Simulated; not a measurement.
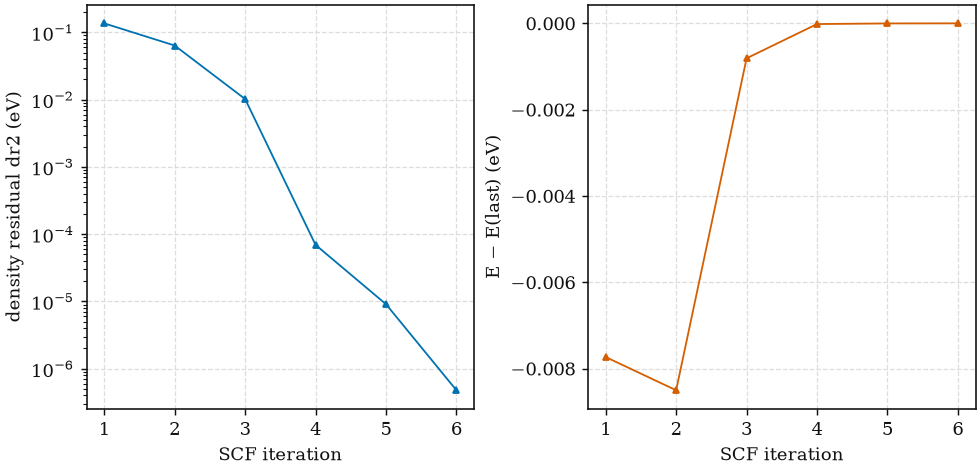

The plot shows the SCF iterations of a calculation: density residual dr2, Harris–Foulkes energy less its last value. The starting density is a sum of atomic densities corrected by a trained network.

Sc3Al (4 atoms in the cell), run with an electronic-structure code.

```
crystal:
  lattice:
    - [3.2317429043, 0.0, 0.0]
    - [0.0, 3.2317429043, 0.0]
    - [0.0, 0.0, 8.5384669876]
  atoms:
    - { symbol: Sc, position: [0.0, 0.0, 0.7223952199] }
    - { symbol: Sc, position: [0.5, 0.5, 0.0] }
    - { symbol: Sc, position: [0.0, 0.0, 0.2776047801] }
    - { symbol: Al, position: [0.5, 0.5, 0.5] }
basis:
  ecutwfc: "500 eV"
kpoints:
  mp_grid: { grid: [14, 14, 6] }
hamiltonian:
  xc: pbe
scf:
  occupations: { method: fermi_dirac, width: 0.15 }
  algorithm: direct_min
output:
  forces: true
  eigenvalues: true
  stress: true
```

Command:
```bash
dft run input.yaml --threads 1 --pin off --max-ram 2560MiB --backend cpu --events-out ev --progress --plain --runs-dir out
```

Q: Did the calculation converge?

A: It was still iterating, at step 6, when the time limit ended it. The residual is still falling at the last step (down to 5 × 10⁻⁷). From the first spectrum the program read the system as a metal and chose the Kerker preconditioner.

Q: Read the residual at the first and at the last step drawn.

A: It starts near 0.1 and ends near 5 × 10⁻⁷ eV.

Cost: the run behind this (4 atoms in its input) was stopped at its time limit after 66 s of wall time on one thread of AMD EPYC 7R43 (Zen 3), with a peak memory of 1 GiB. The host was shared with other jobs. The program was a development build.
